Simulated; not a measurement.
# Ta3SeS5 (S on 83 % of the Se sites, one arrangement): unfolded bands

How much of the parent's band structure survives the second element in Ta3SeS5 (S on 83 % of the Se sites, one arrangement)? Spin–orbit coupling is left out of the bands unless a step names it.

Main program and level: unnamed code; DFT, PBE, plane-wave PAW, default files, scalar-relativistic.

The structure was built from a prototype and need not be the compound's stable phase.

## 1. Starting point

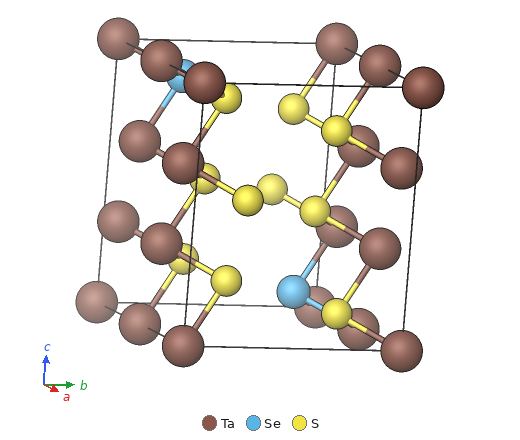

The starting structure, seen slightly off an axis (tantalum brown, selenium blue, sulfur yellow). Bonds to atoms that aren't drawn are left out. Some periodic images of atoms are drawn too.

## 2. Relaxation

Atoms near a foreign or missing neighbour move off the ideal sites, so they are relaxed first.

Input file input.yaml:

```yaml
crystal:
  lattice:
    - [3.3699809598, 5.836978243, 0.0]
    - [1.6849904799, 2.9184891215, -5.9524498562]
    - [-6.7399619196, 5.836978243, 0.0]
  atoms:
    - { symbol: Ta, position: [0.0, 0.0, 0.0] }
    - { symbol: Ta, position: [0.1666666667, 0.0, 0.3333333333] }
    - { symbol: Ta, position: [0.3333333333, 0.0, 0.6666666667] }
    - { symbol: Ta, position: [0.5, 0.0, 0.0] }
    - { symbol: Ta, position: [0.6666666667, 0.0, 0.3333333333] }
    - { symbol: Ta, position: [0.8333333333, 0.0, 0.6666666667] }
    - { symbol: Se, position: [0.3455258572, 0.75339273, 0.1111111111] }
    - { symbol: S, position: [0.5121925239, 0.75339273, 0.4444444445] }
    - { symbol: S, position: [0.6788591905, 0.75339273, 0.7777777778] }
    - { symbol: S, position: [0.8455258572, 0.75339273, 0.1111111111] }
    - { symbol: S, position: [0.0121925239, 0.75339273, 0.4444444445] }
    - { symbol: S, position: [0.1788591906, 0.75339273, 0.7777777778] }
    - { symbol: S, position: [0.6544741428, 0.24660727, 0.8888888889] }
    - { symbol: S, position: [0.8211408094, 0.24660727, 0.2222222222] }
    - { symbol: S, position: [0.9878074761, 0.24660727, 0.5555555555] }
    - { symbol: Se, position: [0.1544741428, 0.24660727, 0.8888888889] }
    - { symbol: S, position: [0.3211408094, 0.24660727, 0.2222222222] }
    - { symbol: S, position: [0.4878074761, 0.24660727, 0.5555555555] }
kpoints:
  mp_grid: { grid: [6, 6, 4] }
scf:
  occupations: { method: fermi_dirac, width: 0.05 }
  n_extra_bands: 20
hamiltonian:
  xc: pbe
  pseudopotentials: { kind: paw }
output:
  forces: true
relax:
  f_tol: 0.04
  max_steps: 40
```

The run is started by

```bash
$ dft run input.yaml --threads 4 --pin off --max-ram 12288MiB --backend cpu --events-out ev --progress --plain --runs-dir out
```

Numbers of over 12 decimals in the logs are rounded to 6 here.

What it wrote:

```text
scf.n_extra_bands = 20 over 85 filled bands (N_el = 170.0): the run solves 105 bands
Engine: dft, aarch64-unknown-linux-gnu
Pseudopotentials: kind: paw
Pseudopotential: Ta, paw, valence charge 13, recommended cutoff 420 eV (normal), Ta.paw
Pseudopotential: Se, paw, valence charge 16, recommended cutoff 420 eV (normal), Se.paw
Pseudopotential: S, paw, valence charge 6, recommended cutoff 420 eV (normal), S.paw
Functional definition: PBE
  parameter kappa = 0.804
  parameter beta = 0.066725
  exchange = pbe_x(kappa = kappa, mu = beta*pi^2/3)
  correlation = pbe_c(beta = beta)
Crystal: 18 atoms, lattice volume = 351.263 Å³
Basis set: ecut = 420 eV, 6879 PW (Γ), exchange–correlation on 96×96×120 points (8 copies of the dense FFT grid, shifted against one another)
Bands: 105, of which v1, the nominal top of the filled ones, is band 85 counted from 1 (84 counted from 0)
Symmetry: 2 space group operations
Space group: P-1 (ITA 2), of the structure as read, at distance tolerance 7.1e-5 Å
k-points: 76 of 144
Non-local potential: Ta, projectors of the file, l = 0: 3, l = 1: 2, l = 2: 2, l = 3: 1
Non-local potential: Se, projectors of the file, l = 0: 2, l = 1: 2, l = 2: 3, l = 3: 1
Non-local potential: S, projectors of the file, l = 0: 2, l = 1: 2, l = 2: 2
PAW form: soft (Blöchl's): semilocal exchange-correlation on the pseudo side does not see the compensation charge
PAW one-centre angular grid: Ta, 590 points (default); XC on 64 Gauss nodes
PAW one-centre angular grid: Se, 590 points (default); XC on 64 Gauss nodes
PAW one-centre angular grid: S, 110 points (default); XC on 64 Gauss nodes
Initial density: superposition of atomic densities (neutral atoms: chi_scale 0, normalization atom), corrected by the library's trained network
Initial wavefunctions: pseudopotential atomic-orbital guess
Functional: x = pbe(κ = 0.804, μ = 0.219515), c = pbe(β = 0.066725)
SCF iter   1: F=—  HF=-79568.785026 eV  |F-HF|=—  |Δ(HF+E_count)|=         —  Δρ=2.22e-3  dr2=2.22e-2  ethr=1.77e-3  ⟨swp⟩=6.0  Hψ=32066  notcnv=0  defer=278
preconditioner: auto → LDOS  [metal: Δε(μ)=0.008 eV  Ē_g=8.289 eV  σ=0.050 eV  W_gap=0.04  n_scr=90 (ndim 8)  ℏωp=20.0 eV  f_vac=0.019  D(μ)=10.31/eV (n_scr^D=78)  β→1.0]
SCF iter   2: F=—  HF=-79568.781030 eV  |F-HF|=—  |Δ(HF+E_count)|=   4.00e-3  Δρ=1.20e-3  dr2=9.88e-3  ethr=1.31e-5  ⟨swp⟩=2.0  Hψ=15440  notcnv=0  defer=412
SCF iter   3: F=—  HF=-79568.778340 eV  |F-HF|=—  |Δ(HF+E_count)|=   2.69e-3  Δρ=2.69e-4  dr2=3.60e-4  ethr=5.81e-6  ⟨swp⟩=2.0  Hψ=11350  notcnv=0  defer=412
iter 4 did not close the SCF: its close was put off for the readings that it lacked (scf_convergence_deferred on its scf_iter line)
SCF iter   4: F=-79568.778403 eV  HF=-79568.778410 eV  |F-HF|=7.87e-6  |Δ(HF+E_count)|=   7.07e-5  Δρ=5.42e-5  dr2=1.72e-5  ethr=2.12e-7  ⟨swp⟩=2.0  Hψ=11206  notcnv=0  defer=412
iter 5 did not close the SCF: its close was put off for the readings that it lacked (scf_convergence_deferred on its scf_iter line)
SCF iter   5: F=-79568.778412 eV  HF=-79568.778413 eV  |F-HF|=1.04e-6  |Δ(HF+E_count)|=   3.06e-6  Δρ=1.51e-5  dr2=1.49e-6  ethr=1.01e-8  ⟨swp⟩=2.0  Hψ=13547  notcnv=0  defer=412
SCF iter   6: F=-79568.778413 eV  HF=-79568.778413 eV  |F-HF|=1.23e-7  |Δ(HF+E_count)|=   1.48e-9  Δρ=5.83e-6  dr2=2.02e-7  ethr=8.76e-10  ⟨swp⟩=1.0  Hψ=21800  notcnv=0
SCF 1 converged in 6 iterations: F = -79568.778413 eV  dr2 = 2.02e-7
  greatest PAW one-centre occupation: 1.000 electrons in one spin orbital (limit 2), on the Se atom at site 15 (counted from 0), in its partial waves of l = 2
relax step   1: F+E_penalty+E_count = -79568.77841333 eV  Δ(F+E_penalty+E_count) = +0.000e0 eV  max|allowed force component| = 4.021e0 eV/Å  Δτ_max = 0.0000 Å  (6 SCF iters, dr2 threshold 4.00e-5 eV, accepted)
Initial density: handed on by an earlier stage of this run
Initial wavefunctions: those handed on with the density
iter 1 solved again at ethr=1.33e-4 eV; its pass at ethr=3.10e-3 eV (dr2=2.26e-1 eV) is discarded
SCF iter   1: F=—  HF=-79570.112119 eV  |F-HF|=—  |Δ(HF+E_count)|=         —  Δρ=9.39e-3  dr2=2.29e-1  ethr=1.33e-4  ⟨swp⟩=1.1  Hψ=26929  notcnv=0  defer=406
preconditioner: auto → Kerker (q_TF=auto, 2.417 Å⁻¹)  [metal: Δε(μ)=0.002 eV  Ē_g=8.104 eV  σ=0.050 eV  W_gap=0.01  n_scr=90 (ndim 8)  ℏωp=20.0 eV  f_vac=0.010  D(μ)=9.45/eV (n_scr^D=66)]
SCF iter   2: F=—  HF=-79570.051390 eV  |F-HF|=—  |Δ(HF+E_count)|=   6.07e-2  Δρ=4.84e-3  dr2=6.89e-2  ethr=1.33e-4  ⟨swp⟩=2.0  Hψ=14541  notcnv=0  defer=406
SCF iter   3: F=—  HF=-79570.034312 eV  |F-HF|=—  |Δ(HF+E_count)|=   1.71e-2  Δρ=8.15e-4  dr2=3.73e-3  ethr=4.05e-5  ⟨swp⟩=2.0  Hψ=14553  notcnv=0  defer=410
SCF iter   4: F=—  HF=-79570.034414 eV  |F-HF|=—  |Δ(HF+E_count)|=   1.01e-4  Δρ=3.47e-4  dr2=8.10e-4  ethr=2.20e-6  ⟨swp⟩=2.0  Hψ=13426  notcnv=0  defer=419
SCF iter   5: F=—  HF=-79570.034235 eV  |F-HF|=—  |Δ(HF+E_count)|=   1.79e-4  Δρ=1.25e-4  dr2=1.81e-4  ethr=4.76e-7  ⟨swp⟩=2.0  Hψ=13498  notcnv=0  defer=419
SCF iter   6: F=-79570.034276 eV  HF=-79570.034278 eV  |F-HF|=2.43e-6  |Δ(HF+E_count)|=   4.36e-5  Δρ=3.61e-5  dr2=1.58e-5  ethr=5.88e-8  ⟨swp⟩=3.0  Hψ=26270  notcnv=0
SCF 2 converged in 6 iterations: F = -79570.034276 eV  dr2 = 1.58e-5
relax step   2: F+E_penalty+E_count = -79570.03427585 eV  Δ(F+E_penalty+E_count) = -1.256e0 eV  max|allowed force component| = 3.313e-1 eV/Å  Δτ_max = 0.1949 Å  (6 SCF iters, dr2 threshold 1.00e-4 eV, accepted)
SCF iter   1: F=—  HF=-79570.066093 eV  |F-HF|=—  |Δ(HF+E_count)|=         —  Δρ=3.99e-3  dr2=9.70e-2  ethr=1.97e-4  ⟨swp⟩=3.8  Hψ=16265  notcnv=0  defer=476
preconditioner: auto → LDOS  [metal: Δε(μ)=0.015 eV  Ē_g=8.072 eV  σ=0.050 eV  W_gap=0.07  n_scr=90 (ndim 8)  ℏωp=20.0 eV  f_vac=0.010  D(μ)=9.23/eV (n_scr^D=66)  β→1.0]
SCF iter   2: F=—  HF=-79570.057775 eV  |F-HF|=—  |Δ(HF+E_count)|=   8.32e-3  Δρ=1.97e-3  dr2=2.13e-2  ethr=5.71e-5  ⟨swp⟩=2.0  Hψ=16240  notcnv=0  defer=480
SCF iter   3: F=—  HF=-79570.051362 eV  |F-HF|=—  |Δ(HF+E_count)|=   6.41e-3  Δρ=4.85e-4  dr2=2.25e-3  ethr=1.25e-5  ⟨swp⟩=2.0  Hψ=14432  notcnv=0  defer=480
SCF iter   4: F=—  HF=-79570.050681 eV  |F-HF|=—  |Δ(HF+E_count)|=   6.81e-4  Δρ=1.24e-4  dr2=1.45e-4  ethr=1.32e-6  ⟨swp⟩=2.0  Hψ=10897  notcnv=0  defer=480
SCF iter   5: F=—  HF=-79570.050667 eV  |F-HF|=—  |Δ(HF+E_count)|=   1.46e-5  Δρ=3.70e-5  dr2=1.04e-5  ethr=8.50e-8  ⟨swp⟩=2.0  Hψ=10546  notcnv=0  defer=480
SCF iter   6: F=-79570.050665 eV  HF=-79570.050666 eV  |F-HF|=3.33e-7  |Δ(HF+E_count)|=   1.09e-6  Δρ=1.13e-5  dr2=5.88e-7  ethr=4.03e-9  ⟨swp⟩=4.0  Hψ=24749  notcnv=0
SCF 3 converged in 6 iterations: F = -79570.050665 eV  dr2 = 5.88e-7
relax step   3: F+E_penalty+E_count = -79570.05066546 eV  Δ(F+E_penalty+E_count) = -1.639e-2 eV  max|allowed force component| = 1.185e-1 eV/Å  Δτ_max = 0.0464 Å  (6 SCF iters, dr2 threshold 6.86e-6 eV, accepted)
[...]
relax step   4: F+E_penalty+E_count = -79570.05747405 eV  Δ(F+E_penalty+E_count) = -6.809e-3 eV  max|allowed force component| = 1.054e-1 eV/Å  Δτ_max = 0.0130 Å  (6 SCF iters, accepted)
[...]
relax step   5: F+E_penalty+E_count = -79570.06424041 eV  Δ(F+E_penalty+E_count) = -6.766e-3 eV  max|allowed force component| = 8.712e-2 eV/Å  Δτ_max = 0.0203 Å  (7 SCF iters, accepted)
[...]
relax step   6: F+E_penalty+E_count = -79570.07193498 eV  Δ(F+E_penalty+E_count) = -7.695e-3 eV  max|allowed force component| = 2.779e-2 eV/Å  Δτ_max = 0.0300 Å  (5 SCF iters, dr2 threshold 5.18e-6 eV, accepted)
iter 1 solved again at ethr=2.78e-9 eV; its pass at ethr=3.10e-3 eV (dr2=4.72e-6 eV) is discarded
SCF iter   1: F=—  HF=-79570.072120 eV  |F-HF|=—  |Δ(HF+E_count)|=         —  Δρ=3.22e-5  dr2=4.72e-6  ethr=2.78e-9  ⟨swp⟩=1.0  Hψ=19011  notcnv=0  defer=436
preconditioner: auto → LDOS  [metal: Δε(μ)=0.005 eV  Ē_g=8.078 eV  σ=0.050 eV  W_gap=0.03  n_scr=90 (ndim 8)  ℏωp=20.0 eV  f_vac=0.011  D(μ)=8.39/eV (n_scr^D=50)  β→1.0]
SCF iter   2: F=—  HF=-79570.071938 eV  |F-HF|=—  |Δ(HF+E_count)|=   1.82e-4  Δρ=1.74e-5  dr2=2.86e-6  ethr=2.78e-9  ⟨swp⟩=2.0  Hψ=12825  notcnv=0  defer=436
SCF iter   3: F=—  HF=-79570.071938 eV  |F-HF|=—  |Δ(HF+E_count)|=   6.59e-7  Δρ=6.53e-6  dr2=2.75e-7  ethr=1.68e-9  ⟨swp⟩=2.0  Hψ=12716  notcnv=0  defer=436
SCF iter   4: F=-79570.071938 eV  HF=-79570.071938 eV  |F-HF|=8.43e-9  |Δ(HF+E_count)|=   2.53e-8  Δρ=1.64e-6  dr2=1.30e-8  ethr=5.88e-11  ⟨swp⟩=4.0  Hψ=24351  notcnv=0
SCF 7 converged in 4 iterations: F = -79570.071938 eV  dr2 = 1.30e-8
relax step   7: F+E_penalty+E_count = -79570.07193766 eV  Δ(F+E_penalty+E_count) = -2.676e-6 eV  max|allowed force component| = 2.731e-2 eV/Å  Δτ_max = 0.0000 Å  (4 SCF iters, accepted)
SCF converged after 4 iterations
Free energy (F): -79570.071938 eV
Harris-Foulkes:  -79570.071938 eV  (|F-HF|=8.43e-9)
Internal energy: -79570.003092 eV  (E = F + TS)
E sigma→0 (E₀):  -79570.037515 eV
Entropy (-TS):   -0.068845 eV (-3.825 meV/atom)
Fermi energy:    10.866911 eV
--- Per-component energies (eV) ---
  E_band       = -1806.410186
  E_kinetic    = 3505.191428
  E_local      = -13071.193961  (includes V_loc(G=0)·N_el)
  E_nonlocal   = -821.700924
  E_hartree    = 5585.716470
  E_xc         = -2494.540660
  E_vxc        = -2300.771103  (∫ρ·V_xc dr)
  E_paw        = -60204.830802  (= ΣΔE_a)
  E_vpaw       = -289.367761  (= ΣTr[D̂ρ^β])
  E_aug_tail   = -0.000321  (compensation charges beyond the density's cutoff)
  E_ewald      = -12068.644322
  E_smearing   = -0.068845  (= −TS)
  E_closure    = -0.000000  (closes the sum)
  Σ components = -79570.071938   (vs F -79570.071938, Δ=0.00e0)
--- Forces (eV/Å), atoms counted from 1 ---
  atom   1  Ta    -0.02730975     0.00179966     0.00802954
  atom   2  Ta    -0.02477718     0.01332237     0.01695561
  atom   3  Ta     0.02477718    -0.01332237    -0.01695561
  atom   4  Ta     0.02730975    -0.00179966    -0.00802954
  atom   5  Ta    -0.00935123     0.00669628    -0.00633040
  atom   6  Ta     0.00935123    -0.00669628     0.00633040
  atom   7  Se    -0.00835644    -0.00959877    -0.00222664
  atom   8  S      0.01138786     0.00274313     0.01063241
  atom   9  S      0.00022131     0.01350224    -0.01346606
  atom  10  S     -0.01631337     0.01850556    -0.00752721
  atom  11  S     -0.00250229    -0.00144111    -0.00516836
  atom  12  S     -0.00032910    -0.00856069    -0.00296405
  atom  13  S      0.01631337    -0.01850556     0.00752721
  atom  14  S     -0.00022131    -0.01350224     0.01346606
  atom  15  S     -0.01138786    -0.00274313    -0.01063241
  atom  16  Se     0.00835644     0.00959877     0.00222664
  atom  17  S      0.00032910     0.00856069     0.00296405
  atom  18  S      0.00250229     0.00144111     0.00516836
  max |Σ_I F_I| component: 3.47e-18 eV/Å
--- Relaxed structure (7 steps of the walk, 7 accepted, 0 SCFs on fresh bases) ---
  F+E_penalty+E_count = -79570.07193766 eV   max|allowed force component| = 2.731e-2 eV/Å
  atoms:
    - { symbol: Ta, position: [-0.00538146, 0.000217101, 0.00525789] }
    - { symbol: Ta, position: [0.165197, -0.00152694, 0.344061] }
    - { symbol: Ta, position: [0.334803, 0.00152694, 0.655939] }
    - { symbol: Ta, position: [0.505381, -0.000217101, -0.00525789] }
    - { symbol: Ta, position: [0.664610, -0.000363315, 0.338168] }
    - { symbol: Ta, position: [0.835390, 0.000363315, 0.661832] }
    - { symbol: Se, position: [0.364657, 0.716402, 0.111306] }
    - { symbol: S, position: [0.522470, 0.735054, 0.443659] }
    - { symbol: S, position: [0.682162, 0.746652, 0.774390] }
    - { symbol: S, position: [0.848653, 0.743405, 0.112926] }
    - { symbol: S, position: [0.018569, 0.737625, 0.445009] }
    - { symbol: S, position: [0.181483, 0.750541, 0.777164] }
    - { symbol: S, position: [0.651347, 0.256595, 0.887074] }
    - { symbol: S, position: [0.817838, 0.253348, 0.225610] }
    - { symbol: S, position: [0.977530, 0.264946, 0.556341] }
    - { symbol: Se, position: [0.135343, 0.283598, 0.888694] }
    - { symbol: S, position: [0.318517, 0.249459, 0.222836] }
    - { symbol: S, position: [0.481431, 0.262375, 0.554991] }
```

Elapsed: 2.8 min, on 4 threads of Arm Neoverse V2, shared host; peak memory 2.3 GiB.

Step by step:

```
step  energy less that of the first step (eV)  largest force component (eV/Å)
   1                                   0.0000                          4.0209
   2                                  -1.2559                          0.3313
   3                                  -1.2723                          0.1185
   4                                  -1.2791                          0.1054
   5                                  -1.2858                          0.0871
   6                                  -1.2935                          0.0278
   7                                  -1.2935                          0.0273
```

The run keeps the 2 symmetry operations that it works with, so distortions that break them were not tested.

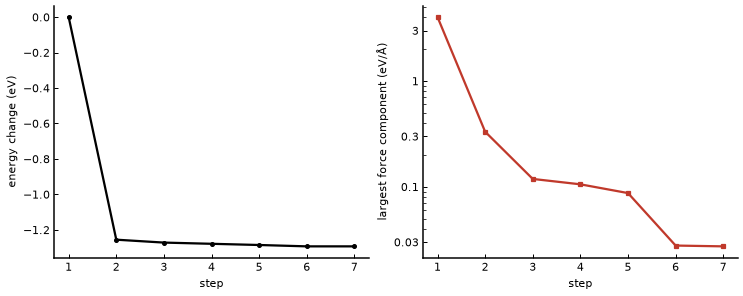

Energy and largest force along the relaxation.

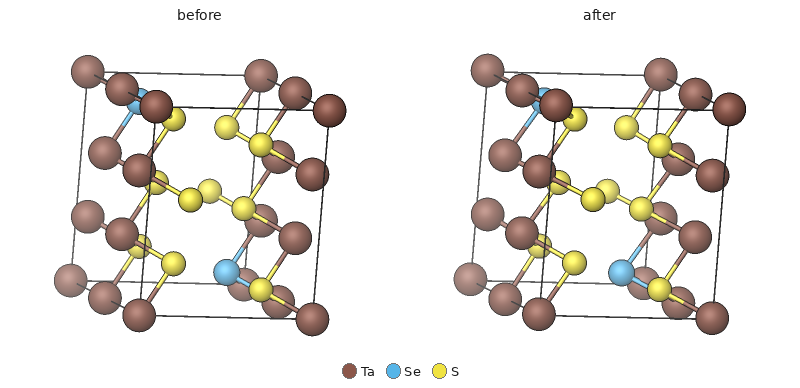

Before and after, at one scale. Bonds to atoms that aren't drawn are left out.

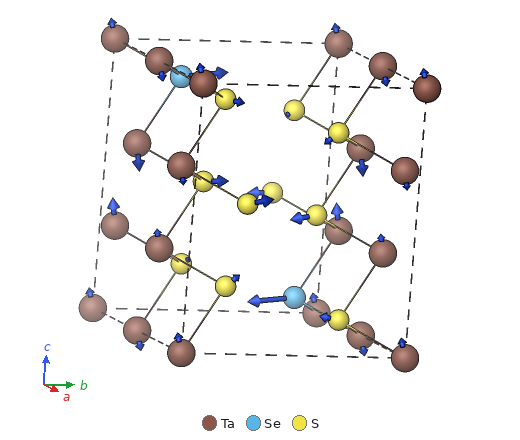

Displacements in the relaxation, exaggerated; the longest in the cell stands for 0.22 Å. Bonds to atoms that aren't drawn are left out. Some periodic images of atoms are drawn too.

The atoms that moved most (Å):

```
atom      dx      dy      dz  length
Se16  -0.001  -0.005  -0.220   0.220
 Se7   0.001   0.005   0.220   0.220
 S15  -0.009  -0.002  -0.109   0.110
  S8   0.009   0.002   0.109   0.110
 S11  -0.009  -0.006   0.094   0.094
 S18   0.009   0.006  -0.094   0.094
 Ta3   0.080  -0.050  -0.009   0.094
 Ta2  -0.080   0.050   0.009   0.094
```

This step gave:

```
free energy             : -79570.0719 eV
energy at zero smearing : -79570.0375 eV
smearing term TS        : 0.06885 eV
Fermi energy            : 10.87 eV
symmetry operations     : 2
```

The relaxation ends 72 meV an atom lower, with a largest force component of 0.027 eV/Å.

[end of part 1 of 4]

[Logs are printed without paths, hosts, clocks, repeated set-up lines and the standing remarks that a program may print on its own settings, such as how far it seeks lower states.]

[Hosts, paths, dates, database ids (printed as entryN), source tags and the programs' standing remarks are cut or masked in the printed files.]

[Maps of the electrostatic potential energy from the program leave out the sawtooth potential of an applied field or a dipole correction, so their vacuum need not be flat; work functions include it.]
